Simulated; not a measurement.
| atom | x (Å) | y (Å) | z (Å) |
| --- | --- | --- | --- |
| C | 0.5365 | -0.3133 | -0.3862 |
| F | -1.3365 | 1.4223 | -0.6949 |
| Si | -0.8651 | -0.1164 | -1.5056 |
| Sn | 0.4250 | 1.3368 | 0.8479 |
| H | 1.2645 | -1.1331 | -0.3838 |

Geometry: B3LYP-D3(BJ)/def2-SVP; core potentials replace the inner electrons of Sn.

These are results of isolated molecule in a Gaussian basis; Kohn-Sham density functional theory, functional PBE0, not measurements.

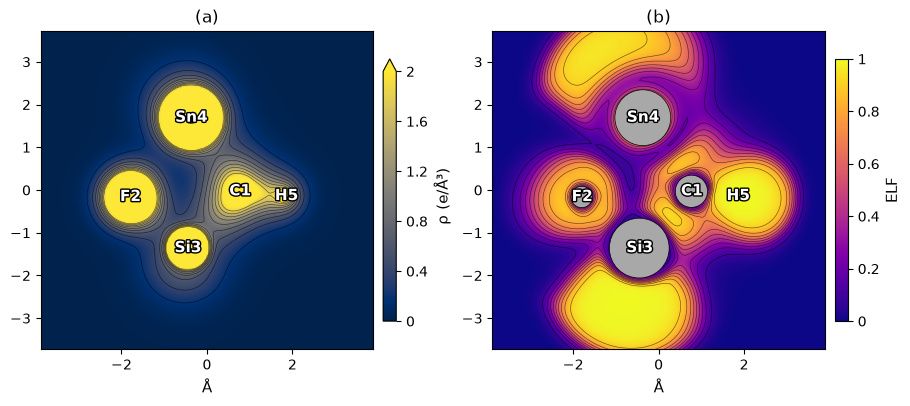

CHFSiSn. (a) electron density; (b) electron localisation function on the molecular plane. Grey discs cover the atomic cores in the ELF map.

Question: What does the map show?

Answer:
- The section cuts through C, F, Si, Sn and H sites.
- Si–F (1.80 Å): ρ at the midpoint is about 0.71 e/Å³; the ELF peaks at about 0.85 in the valence shell of F, 0.6 Å from its nucleus, and is about 0.50 at the midpoint.
- C–Si (1.80 Å): the density is about 1 e/Å³ at the midpoint; the ELF peaks at about 0.90 between the atoms: a covalent bond.
- C–Sn (2.06 Å): ρ at the midpoint is about 0.8 e/Å³; the ELF peaks at about 0.85 in the valence shell of C, 0.7 Å from its nucleus, and drops to about 0.20 between the two atoms.
- Sn–F (2.34 Å): ρ is about 0.29 e/Å³ halfway; the ELF is about 0.10 at the midpoint.
- C–H (1.10 Å): ρ at the midpoint is about 1.9 e/Å³; the ELF climbs to about 1 towards the hydrogen, as it does in any bond to H: an ordinary covalent bond to hydrogen.
- The ELF also peaks beside Si3 and F2, away from the bonds: lone-pair regions.

Cost: the run behind this (5 atoms in its input) took 11 s of wall time on one thread of Arm Neoverse V1. Launch command: `dft run input.yaml --threads 1 --pin off --max-ram 2610MiB --events-out events.jsonl --progress --plain --runs-dir runs`. The host was shared with other jobs. The program was a development build.
